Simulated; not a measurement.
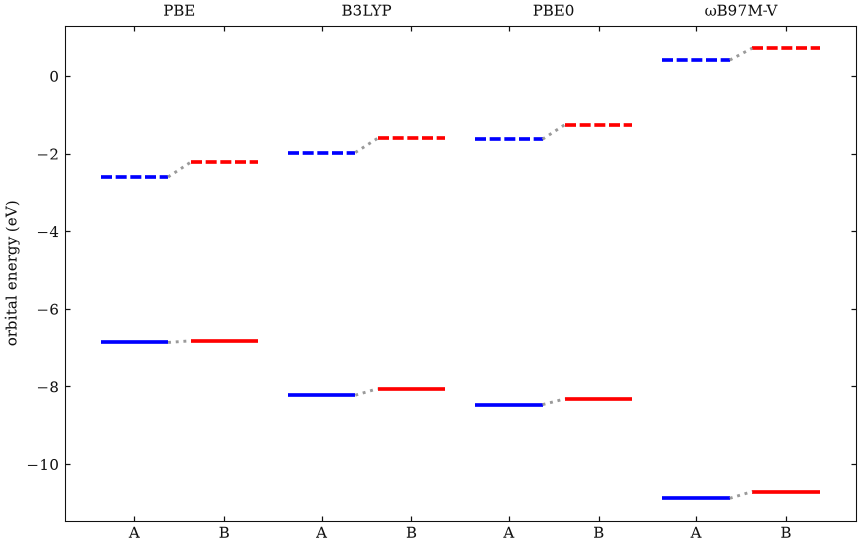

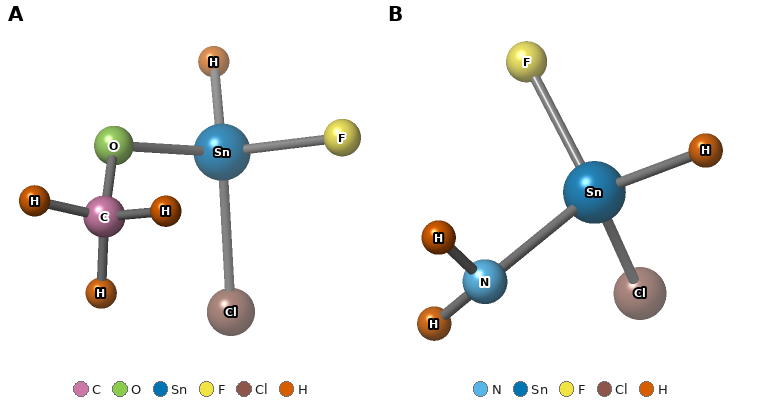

One change: A, CH₄ClFOSn (SMILES C[O][Sn@@H]([F])[Cl]), becomes B, SnNH₃ClF (SMILES [NH2][Sn@H]([F])[Cl]). CH₃O (bound through O) on Sn is replaced by NH₂. HOMO (solid) and LUMO (dashed) computed in def2-TZVPP at PBE0-D4/def2-TZVP geometries, both minima by their frequencies, gas phase. Empty levels above zero depend strongly on the basis.

**What does the change do to HOMO and LUMO?**

PBE: the HOMO rises by 0.04 eV, the LUMO rises by 0.38 eV, and the separation goes from 4.26 to 4.60 eV. B3LYP: the HOMO rises by 0.17 eV, the LUMO rises by 0.37 eV, and the separation goes from 6.25 to 6.45 eV. PBE0: the HOMO rises by 0.15 eV, the LUMO rises by 0.38 eV, and the separation goes from 6.84 to 7.07 eV. ωB97M-V: the HOMO rises by 0.17 eV, the LUMO rises by 0.31 eV, and the separation goes from 11.29 to 11.42 eV.

**Do the functionals agree on the effect?**

They agree on the direction for both levels; the HOMO shift lies between 0.04 and 0.17 eV and the LUMO shift between 0.31 and 0.38 eV, while the separations themselves differ by up to 7.0 eV between functionals.

Caveats: core potentials past krypton; spin-orbit coupling is left out, and with Sn it can shift these values; one conformer of each flexible molecule.
